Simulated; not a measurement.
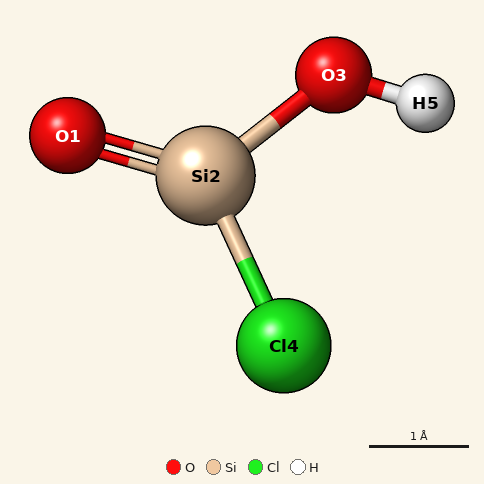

(Drawn from a calculation with the program.)

Geometry: atoms displaced at random (about 0.05 Å) from a stationary point of GFN2-xTB.

List the bonds and their lengths.

| bond | length (Å) | order |
| --- | --- | --- |
| O1–Si2 | 1.456 | double |
| Si2–O3 | 1.699 | single |
| Si2–Cl4 | 1.956 | single |
| O3–H5 | 0.973 | single |

The CCSD(T)/def2-TZVPP run behind this (5 atoms in its input) took 79 s on 4 threads (processor not recorded). The program was a development build.
